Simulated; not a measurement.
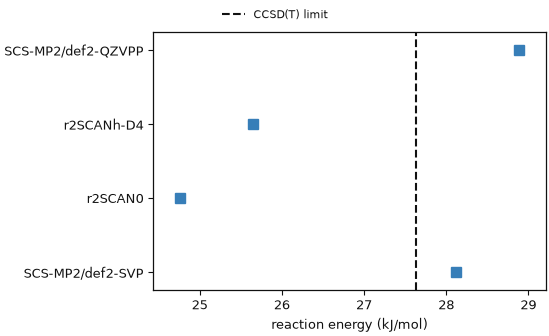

Electronic reaction energy of SiICl₃ (Cl[Si](Cl)(Cl)I) + C₃H₇I (CC(C)I) → SiI₂Cl₂ (Cl[Si](Cl)(I)I) + C₃H₇Cl (CC(C)Cl) (SMILES in brackets) at several levels (functionals in def2-TZVPP unless a basis is named), isolated molecules at PBE0-D4 triple-zeta geometries, minima by their frequencies, no zero-point or thermal terms. The line is frozen-core CCSD(T) at the basis limit (MP2 extrapolated from triple and quadruple zeta, plus CCSD(T) less MP2 in a smaller set). No dispersion term is added to r2SCAN0. The distance of SCS-MP2/def2-QZVPP and SCS-MP2/def2-SVP to the limit includes basis error. Core potentials past Kr.

Q: Which level comes closest to the line (CCSD(T) limit), and which misses most?

A: Closest SCS-MP2/def2-SVP (28.1 kJ/mol), against 27.6 kJ/mol; farthest r2SCAN0 (24.8 kJ/mol).

Q: What do zero-point energy and temperature add?

A: Zero-point change 0.5 kJ/mol; at 298.15 K and 1 bar the CCSD(T) limit plus thermal terms gives an enthalpy of reaction of 28.5 and a free energy of 27.1 kJ/mol (harmonic PBE0-D4 modes, ideal gas).

Caveats: outer-core shells are correlated without core-valence functions, which makes the correlated values less sure; spin-orbit coupling is left out, and with I it can shift these values.
